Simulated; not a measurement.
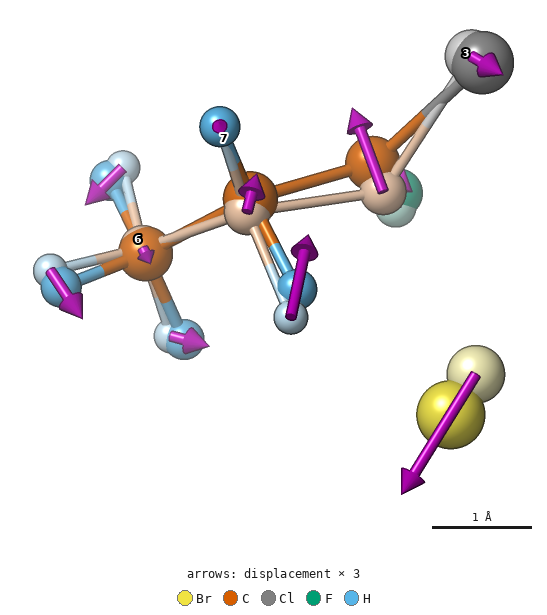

This is a saddle-point search of C3H5BrClF (coarse preliminary run). The starting structure is drawn faded, the final one solid; purple arrows show the displacements, magnified 3 times. The two geometries are superimposed by the best rigid fit.

A ball-and-stick model, seen at a tilt.

The reaction that was planned forms Br1–H8 and breaks Br1–C2, C5–H8 (atoms numbered from 1 in input order).

Level of theory: RKS PBE0-D4/def2-SVP.

### Atoms of which element are displaced furthest, and by how much?

Bromine: up to 0.49 Å, against 0.36 Å for hydrogen.

### What happened in the run?

The Br atom moves most after the best rigid fit: 0.49 Å. By element the largest moves are Br 0.49 Å, H 0.36 Å, C 0.32 Å, Cl 0.15 Å, F 0.14 Å. Near-neighbour distances that change, for instance: Br–C 2.276 → 2.896 Å, Br–Cl 3.250 → 3.610 Å, C–H 1.382 → 1.196 Å, Br–C 2.869 → 3.035 Å. Bond angles that change, for instance: C–C–H 113.5° → 107.4°, Cl–C–C 117.3° → 123.4°, H–C–H 110.7° → 106.0°. The search converged after 16 steps with a largest force component of 0.015 eV/Å and a curvature of −14.47 eV/Å² along the mode that it followed. The run took about 200 s of wall time on a shared GPU.

Hardware used: one NVIDIA H100 GPU, with 2 threads (processor not recorded). The GPU was shared with other jobs. The program was a development build.
